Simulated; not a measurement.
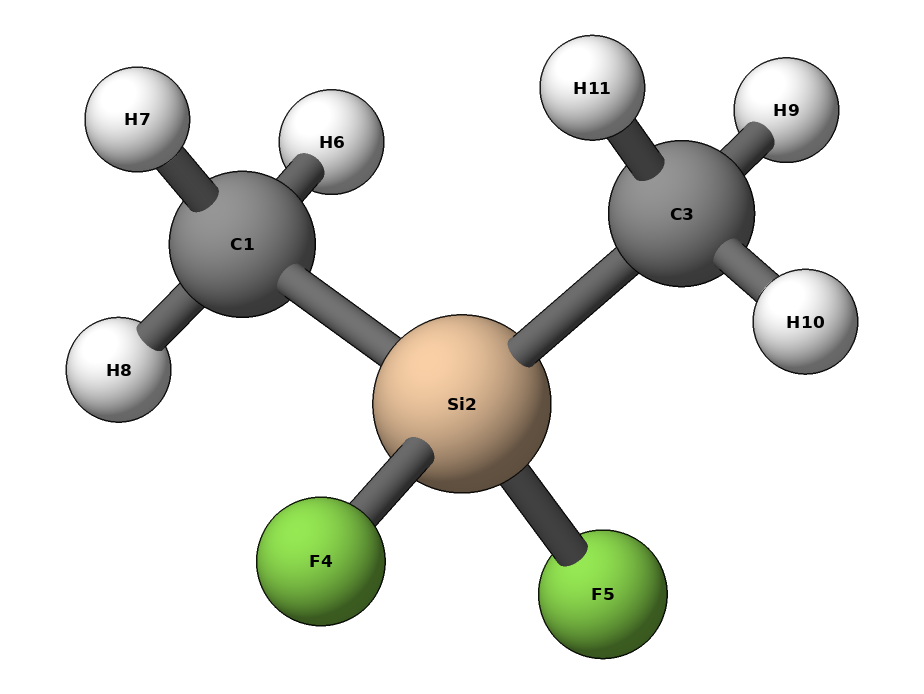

The questions are on Mulliken charges. The computed structure is the end point of a PBE-D4/def2-SVP optimisation. No frequency run is at hand to confirm it as a minimum. Level of theory: RKS PBE-D4/def2-SVP.

Which atom carries the highest charge (most positive or least negative)?

Answer. Si2 (0.79 e).

And the lowest?

Answer. C1, C3 (−0.32 e).

Give the Mulliken charges atom by atom.

```csv
atom,value (e)
C1,−0.32
Si2,0.79
C3,−0.32
F4,−0.30
F5,−0.30
H6,0.07
H7,0.07
H8,0.08
H9,0.07
H10,0.08
H11,0.07
```

Mulliken values depend strongly on the basis set and can even reverse the polarity of a bond.

The run behind this (11 atoms in its input) took 6 s of wall time on 4 threads of Arm Neoverse V2. The host was shared, so the time is rough. The program was a development build.
